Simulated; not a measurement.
# YbSe: what the fields show

```yaml
crystal:
  lattice:
    - [2.93274, -2.93274, 0.00000]
    - [2.93274, 2.93274, 0.00000]
    - [0.00000, 0.00000, 5.60447]
  atoms:
    - { symbol: Yb, position: [0.50000, 0.50000, 0.00000] }
    - { symbol: Yb, position: [0.00000, 0.00000, 0.50000] }
    - { symbol: Se, position: [0.00000, 0.00000, 0.00000] }
    - { symbol: Se, position: [0.50000, 0.50000, 0.50000] }
```

Space group I4/mmm; a generated structure, not necessarily the stable one; built by placing these elements on a known structure type; computed pressure about 3 GPa in this cell; computed without spin polarisation; no Hubbard U on the f states and no spin–orbit coupling.

These are results of DFT PBE, scalar-relativistic, plane waves, PAW, not measurements.

Core electrons are frozen (PAW), and the valence fields are smoothed inside the atomic spheres.

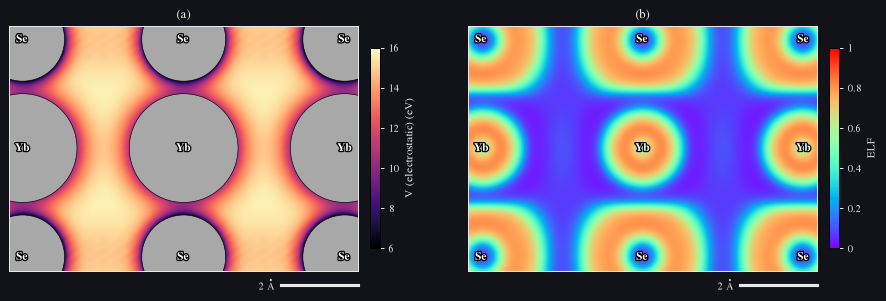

Figure 1. (a) electrostatic potential energy of an electron; (b) ELF on the (100) plane of the conventional cell. Grey discs cover the atomic cores in the potential map.

> Read the bonding off the picture.

- The plane passes through Yb and Se nuclei.
- Yb–Se (2.80 Å): the ELF is about 0.25 at the midpoint: no localised pair shows between them.
- The features right at Yb lie inside the PAW spheres, where the map follows smoothed inner orbitals and isn't to be read closely.
- Outside the cores the potential energy rises away from the atoms and is highest about 2.5 Å from the nearest atoms; its zero is arbitrary.

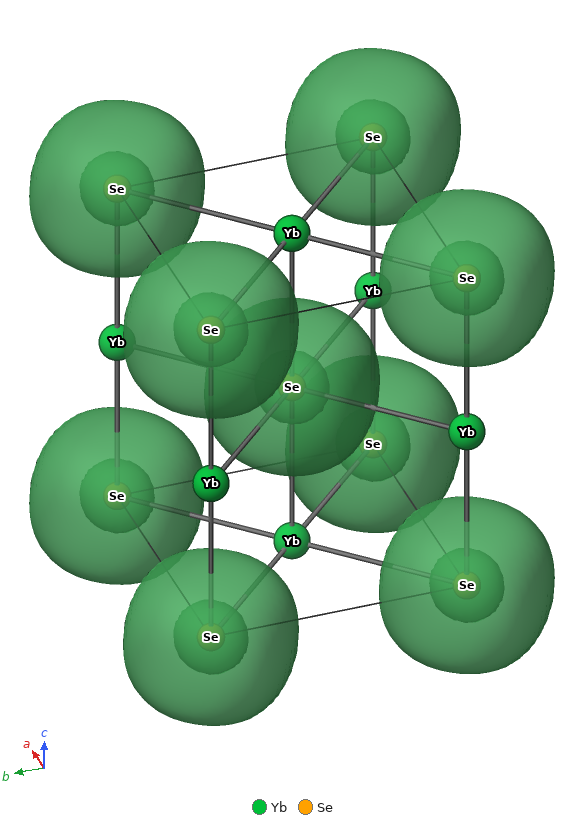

Figure 2. Isosurface of the ELF at 0.65 (green), seen at an oblique angle. Core shells and regions of very low density are left out. Sticks mark near contacts.

> Where are the electrons localised?

At this value the surface marks out two regions wrapped around Se (the valence shell of each), counted in one cell of 4 atoms. Regions shared between cells count once.


 Yb–Se (2.93 Å): the ELF is about 0.25 at the midpoint and 0.10 at its lowest between the atoms (no localised pair shows between them).

> Metal or insulator at this level of theory?

It is gapless in this calculation (a metal or semimetal); semilocal functionals without U, or without the true magnetic order, often close the gap of such compounds.

Run time: the PBE single point behind this (2 atoms in its input) took 9.3 s of wall time on 2 threads of Arm Neoverse V2, with a peak memory of 0.51 GiB. The command was `dft run input.yaml --threads 2 --pin off --max-ram 5120MiB --backend cpu --events-out ev --progress --plain --runs-dir out`. The host was shared, so the time is rough. The program was a development build.
